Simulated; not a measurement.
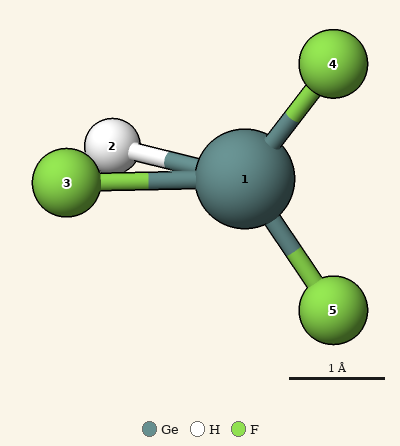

The structure as given in the input (ball-and-stick view, seen at a tilt; atoms are numbered from 1 in the order of the input). Sticks mark near contacts. Bond lengths as drawn: F–Ge 1.68 to 1.88 Å and Ge–H 1.75 Å.

# Geometry relaxation, with input and output: GeHF$_{3}$

System: GeHF$_{3}$.
Method: RKS PBE-D4/def2-SVP.

The input holds or restrains some coordinates. It belongs to a series of runs on one base structure; here: pulled along the bonds that form and break, towards end B. Figures and captions count atoms from 1; the log counts them from 0 in places.

## Input file
```yaml
crystal:
  periodic: [false, false, false]
  atoms:
    - { symbol: Ge, position_ang: [0.0, 0.0, 0.0] }
    - { symbol: H, position_ang: [0.9646, 0.0, 1.4601] }
    - { symbol: F, position_ang: [1.8114, 0.0, 0.5034] }
    - { symbol: F, position_ang: [-0.7913, 1.3709, -0.5594] }
    - { symbol: F, position_ang: [-0.7913, -1.3709, -0.5594] }
basis:
  gaussian: { orbitals: def2-SVP }
hamiltonian:
  xc: pbe
  dispersion: d4
relax:
  f_tol: 0.15
  max_steps: 25
  restrain:
    - { distance: [1, 2], at: 0.92, k: 30.0 }
    - { distance: [0, 1], at: 2.75, k: 30.0 }
    - { distance: [0, 2], at: 2.88, k: 30.0 }
```

Run on 1 thread of Intel Xeon (Sapphire Rapids), 64 GiB of memory available, shared host.

Launch command:
```bash
dft run input.yaml --threads 1 --pin off --max-ram 2048MiB --backend cpu --events-out ev --progress --plain --runs-dir out
```

## Output
```
The last accepted step is kept in [file] (removed where the run ends without a failure and the disk answers)
Engine: dft, x86_64-unknown-linux-gnu
Functional definition: PBE
  parameter kappa = 0.804
  parameter beta = 0.06672455060314922
  exchange = pbe_x(kappa = kappa, mu = beta*pi^2/3)
  correlation = pbe_c(beta = beta)
853 factors; their error is unknown
mean field evaluation 1: about -64650.0211 eV, gradient 5.7e1 eV
mean field evaluation 2: about -64626.8230 eV, gradient 1.3e2 eV
mean field evaluation 4: about -64654.7547 eV, gradient 5.9e0 eV
mean field evaluation 8: about -64654.8173 eV, gradient 1.4e-1 eV
mean field evaluation 16: about -64654.7548 eV, gradient 7.3e-5 eV
mean field -64654.75483136 eV, -2376.0184154855 hartree, gradient 1.2e-5 eV, S^2 0.000000; 0 other end points of the search recorded, 0 dependent functions left out
the calculation of the forces begins
reference -64654.75486073 eV, -2376.0184165650 hartree; 30, 30 occupied and 49, 49 virtual orbitals, 853 factors
relax step   1: F+E_penalty+E_count = -64654.82356009 eV  Δ(F+E_penalty+E_count) = +0.000e0 eV  max|allowed force component| = 4.688e0 eV/Å  E_restraint = 31.91839536 eV  max|allowed force component, restraints' pulls added| = 4.565e1 eV/Å  Δτ_max = 0.0000 Å  (28 SCF iters, accepted)
  distance H 1 - F 2 = 1.2776 Å
  distance Ge 0 - H 1 = 1.7500 Å
  distance Ge 0 - F 2 = 1.8800 Å
these checks for a lower state are left out or cut short: starts, cluster_reference, orbital_swaps, neighbouring_geometries, increment
853 factors; their error is unknown
mean field -64654.54507914 eV, -2376.0107072337 hartree, gradient 1.3e-5 eV, S^2 0.000000; 0 other end points of the search recorded, 0 dependent functions left out
[... from here on the field's lines of each further geometry are left out, up to the last ...]
relax step   2: F+E_penalty+E_count = -64654.61737770 eV  Δ(F+E_penalty+E_count) = +2.062e-1 eV  max|allowed force component| = 5.542e0 eV/Å  E_restraint = 15.56384464 eV  max|allowed force component, restraints' pulls added| = 2.885e1 eV/Å  Δτ_max = 0.1948 Å  (37 SCF iters, accepted)
relax step   3: F+E_penalty+E_count = -64655.02546280 eV  Δ(F+E_penalty+E_count) = -4.081e-1 eV  max|allowed force component| = 5.426e0 eV/Å  E_restraint = 4.66263765 eV  max|allowed force component, restraints' pulls added| = 1.354e1 eV/Å  Δτ_max = 0.1948 Å  (32 SCF iters, accepted)
relax step   4: F+E_penalty+E_count = -64656.00283200 eV  Δ(F+E_penalty+E_count) = -9.774e-1 eV  max|allowed force component| = 3.404e0 eV/Å  E_restraint = 0.30574524 eV  max|allowed force component, restraints' pulls added| = 6.190e0 eV/Å  Δτ_max = 0.1949 Å  (32 SCF iters, accepted)
relax step   5: F+E_penalty+E_count = -64656.79966265 eV  Δ(F+E_penalty+E_count) = -7.968e-1 eV  max|allowed force component| = 1.009e0 eV/Å  E_restraint = 0.02791128 eV  max|allowed force component, restraints' pulls added| = 1.346e0 eV/Å  Δτ_max = 0.1943 Å  (31 SCF iters, accepted)
relax step   6: F+E_penalty+E_count = -64657.04400955 eV  Δ(F+E_penalty+E_count) = -2.443e-1 eV  max|allowed force component| = 1.571e0 eV/Å  E_restraint = 0.00872378 eV  max|allowed force component, restraints' pulls added| = 1.571e0 eV/Å  Δτ_max = 0.1950 Å  (31 SCF iters, accepted)
relax step   7: F+E_penalty+E_count = -64657.21694078 eV  Δ(F+E_penalty+E_count) = -1.729e-1 eV  max|allowed force component| = 1.530e0 eV/Å  E_restraint = 0.01814526 eV  max|allowed force component, restraints' pulls added| = 1.979e0 eV/Å  Δτ_max = 0.1948 Å  (32 SCF iters, accepted)
relax step   8: F+E_penalty+E_count = -64657.27946580 eV  Δ(F+E_penalty+E_count) = -6.253e-2 eV  max|allowed force component| = 4.657e-1 eV/Å  E_restraint = 0.00302032 eV  max|allowed force component, restraints' pulls added| = 4.798e-1 eV/Å  Δτ_max = 0.0682 Å  (29 SCF iters, accepted)
relax step   9: F+E_penalty+E_count = -64657.28584031 eV  Δ(F+E_penalty+E_count) = -6.375e-3 eV  max|allowed force component| = 5.328e-1 eV/Å  E_restraint = 0.00317414 eV  max|allowed force component, restraints' pulls added| = 5.253e-1 eV/Å  Δτ_max = 0.0367 Å  (25 SCF iters, accepted)
relax step  10: F+E_penalty+E_count = -64657.27521592 eV  Δ(F+E_penalty+E_count) = +1.062e-2 eV  max|allowed force component| = 1.014e0 eV/Å  E_restraint = 0.00693891 eV  max|allowed force component, restraints' pulls added| = 7.919e-1 eV/Å  Δτ_max = 0.1907 Å  (28 SCF iters, rejected (line search))
the calculation of the forces begins
reference -64657.23437361 eV, -2376.1095369827 hartree; 30, 30 occupied and 49, 49 virtual orbitals, 853 factors
relax step  11: F+E_penalty+E_count = -64657.30053913 eV  Δ(F+E_penalty+E_count) = -1.470e-2 eV  max|allowed force component| = 3.623e-1 eV/Å  E_restraint = 0.00376138 eV  max|allowed force component, restraints' pulls added| = 8.456e-2 eV/Å  Δτ_max = 0.0953 Å  (31 SCF iters, accepted)
  distance H 1 - F 2 = 0.9313 Å
  distance Ge 0 - H 1 = 2.7550 Å
  distance Ge 0 - F 2 = 2.8701 Å
853 factors; their error is unknown
mean field evaluation 96: about -64657.2979 eV, gradient 3.8e-1 eV
```

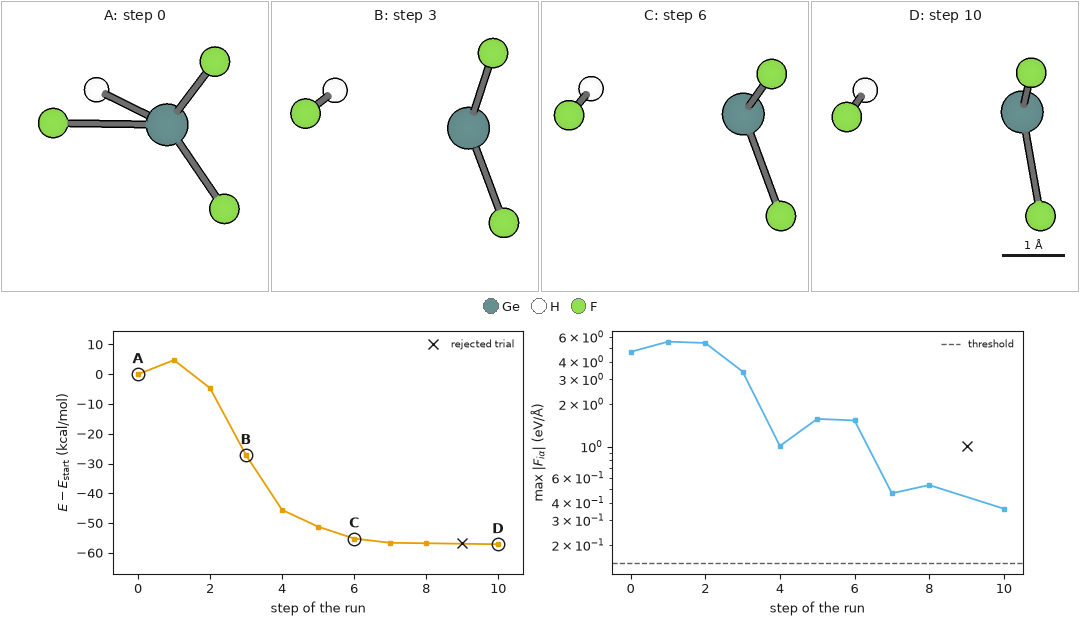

Frames of the restrained relaxation (ball-and-stick view, seen at a tilt) above the curves, on which the letters mark them (the first geometry is step 0 here and step 1 in the log).

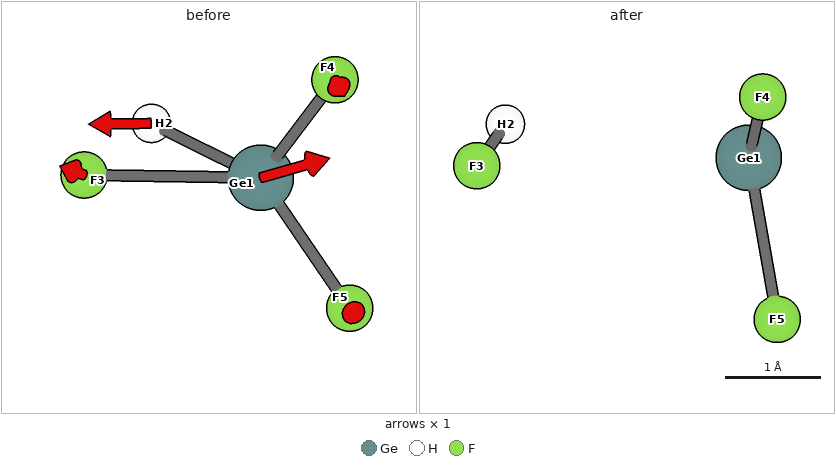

Before (left) and after (right) the restrained relaxation, at one scale (ball-and-stick view, seen at a tilt). The red arrows give the displacements, at true length. The atom that moves furthest after the best rigid fit is Ge1 (0.82 Å). Largest moves by element: Ge 0.82 Å, H 0.68 Å, F 0.35 Å. Among the contacts that change: Ge1–H2 1.750 → 2.755 Å, Ge1–F3 1.880 → 2.870 Å, H2–F3 1.278 → 0.931 Å, Ge1–F4 1.679 → 1.765 Å. New bonds form: H2–F3 (1.28 → 0.93 Å). Bonds break: Ge1–F3 (1.88 → 2.87 Å), Ge1–H2 (1.75 → 2.76 Å). Among the angles that change: F4–Ge1–F5 109.5° → 98.2°. After 10 geometry steps the energy has fallen by 57.1 kcal/mol. The largest force component goes from 4.7 to 0.36 eV/Å. The line search rejected the trial step at point 9 (counted from 0) and went back. (Atoms are counted from 1 in the order of the input.)

```
mean field -64657.23434626 eV, -2376.1095359775 hartree, gradient 4.4e-5 eV, S^2 0.000000; 1 other end points of the search recorded, 0 dependent functions left out
the calculation of the forces begins
reference -64657.23437361 eV, -2376.1095369827 hartree; 30, 30 occupied and 49, 49 virtual orbitals, 853 factors
Total energy: -64657.30056649 eV, -2376.1119695260 hartree
Atom 0 at    -0.781856    -0.000725     0.243919 Å, force     0.173756     0.002222     0.066245 eV/Å
Atom 1 at     1.602403     0.001114     1.624348 Å, force    -0.032632     0.000537     0.362316 eV/Å
Atom 2 at     2.034015    -0.000231     0.799137 Å, force    -0.148396    -0.000595    -0.356274 eV/Å
Atom 3 at    -0.829843     1.333885    -0.910732 Å, force     0.003608     0.055704    -0.035192 eV/Å
Atom 4 at    -0.831320    -1.334042    -0.911972 Å, force     0.003664    -0.057869    -0.037096 eV/Å
Dipole moment:    -0.008385     0.000153     0.757987 e Å
```

## Trajectory as extended XYZ (Å, eV, eV/Å), 11 frames, from step=1 to step=11
```
5
Properties=species:S:1:pos:R:3:forces:R:3 step=1 energy=-64654.82356
Ge    0.0000    0.0000    0.0000   -0.2086   0.0000   4.6879
H     0.9646    0.0000    1.4601   -1.1685   0.0000  -0.1129
F     1.8114    0.0000    0.5034    3.3269   0.0000  -0.9420
F    -0.7913    1.3709   -0.5594   -0.9749   2.1773  -1.8165
F    -0.7913   -1.3709   -0.5594   -0.9749  -2.1773  -1.8165
5
Properties=species:S:1:pos:R:3:forces:R:3 step=2 energy=-64654.61738
Ge   -0.1660    0.0000   -0.1020    3.3169   0.0000   5.5424
H     1.1092    0.0000    1.5447    1.4983   0.0000  -3.0203
F     1.9012    0.0000    0.5906   -0.2702   0.0000   2.4593
F    -0.8255    1.4136   -0.5943   -2.2725   4.1058  -2.4907
F    -0.8255   -1.4136   -0.5943   -2.2725  -4.1058  -2.4907
5
Properties=species:S:1:pos:R:3:forces:R:3 step=3 energy=-64655.02546
Ge   -0.3379    0.0000   -0.1935    4.5884   0.0000   5.4261
H     1.2720    0.0000    1.5594    2.5195   0.0000  -3.3417
F     1.9822    0.0000    0.7339   -1.6384   0.0000   3.3619
F    -0.8615    1.4709   -0.6276   -2.7348   5.3152  -2.7232
F    -0.8615   -1.4709   -0.6276   -2.7348  -5.3152  -2.7232
5
Properties=species:S:1:pos:R:3:forces:R:3 step=4 energy=-64656.00283
Ge   -0.4859    0.0000   -0.2399    2.5267   0.0000   3.4040
H     1.4669    0.0000    1.5637   -2.3112   0.0000   2.5898
F     2.0474    0.0000    0.8970    2.6541   0.0000  -2.5329
F    -0.9175    1.5800   -0.6880   -1.4348   2.5174  -1.7305
F    -0.9175   -1.5800   -0.6880   -1.4348  -2.5174  -1.7305
5
Properties=species:S:1:pos:R:3:forces:R:3 step=5 energy=-64656.79966
Ge   -0.5672    0.0000   -0.0636    0.0874   0.0000   0.6865
H     1.5460    0.0000    1.6378    0.1139   0.0000  -0.0702
F     2.1340    0.0000    0.9050   -0.0899   0.0000   0.0314
F    -0.9597    1.6127   -0.8172   -0.0557  -1.0086  -0.3238
F    -0.9597   -1.6127   -0.8172   -0.0557   1.0086  -0.3238
5
Properties=species:S:1:pos:R:3:forces:R:3 step=6 energy=-64657.04401
Ge   -0.6439    0.0000    0.1158   -0.4217   0.0000  -1.2828
H     1.6239    0.0000    1.6809    0.2342   0.0000  -0.1702
F     2.1377    0.0000    0.8911   -0.3368   0.0000   0.1323
F    -0.9621    1.5060   -0.9215    0.2622  -1.5707   0.6604
F    -0.9621   -1.5060   -0.9215    0.2622   1.5707   0.6604
5
Properties=species:S:1:pos:R:3:forces:R:3 step=7 energy=-64657.21694
Ge   -0.6286    0.0000    0.2033   -0.4971   0.0000  -1.5302
H     1.6541    0.0000    1.7036    0.2153   0.0000  -0.1460
F     2.1453    0.0000    0.9001   -0.3041   0.0000   0.1130
F    -0.9887    1.3225   -0.9811    0.2930  -0.5537   0.7816
F    -0.9887   -1.3225   -0.9811    0.2930   0.5537   0.7816
5
Properties=species:S:1:pos:R:3:forces:R:3 step=8 energy=-64657.27947
Ge   -0.6728    0.0000    0.1696    0.0930   0.0000   0.4657
H     1.6338    0.0000    1.6746   -0.0962   0.0000   0.3156
F     2.1119    0.0000    0.8752   -0.0057   0.0000  -0.3589
F    -0.9398    1.3412   -0.9374    0.0045   0.1508  -0.2112
F    -0.9398   -1.3412   -0.9374    0.0045  -0.1508  -0.2112
5
Properties=species:S:1:pos:R:3:forces:R:3 step=9 energy=-64657.28584
Ge   -0.7037    0.0000    0.1895    0.1318   0.0000   0.5328
H     1.6244    0.0000    1.6598   -0.1004   0.0000   0.3604
F     2.0894    0.0000    0.8535   -0.0271   0.0000  -0.3945
F    -0.9084    1.3392   -0.9290   -0.0021   0.2008  -0.2493
F    -0.9084   -1.3392   -0.9290   -0.0021  -0.2008  -0.2493
5
Properties=species:S:1:pos:R:3:forces:R:3 step=10 energy=-64657.27522 accepted=F
Ge   -0.8616    0.0000    0.2963    0.3722   0.0000  -1.0136
H     1.5830    0.0000    1.5909    0.0992   0.0000   0.2324
F     1.9816    0.0000    0.7462   -0.3055   0.0000  -0.1693
F    -0.7548    1.3349   -0.8944   -0.0829  -0.3645   0.4752
F    -0.7548   -1.3349   -0.8944   -0.0829   0.3645   0.4752
5
Properties=species:S:1:pos:R:3:forces:R:3 step=11 energy=-64657.30054
Ge   -0.7819   -0.0007    0.2439    0.1738   0.0022   0.0662
H     1.6024    0.0011    1.6243   -0.0326   0.0005   0.3623
F     2.0340   -0.0002    0.7991   -0.1484  -0.0006  -0.3563
F    -0.8298    1.3339   -0.9107    0.0036   0.0557  -0.0352
F    -0.8313   -1.3340   -0.9120    0.0037  -0.0579  -0.0371
```

## Key numbers

- outcome: converged under the restraints of the input
- total energy: −64657.3006 eV
- mean-field energy: −64657.2344 eV
- largest force (length of the vector) at the end, held atoms and coordinates included: 0.386 eV/Å
- wall time: 13 s
- peak memory: 0.16 GiB
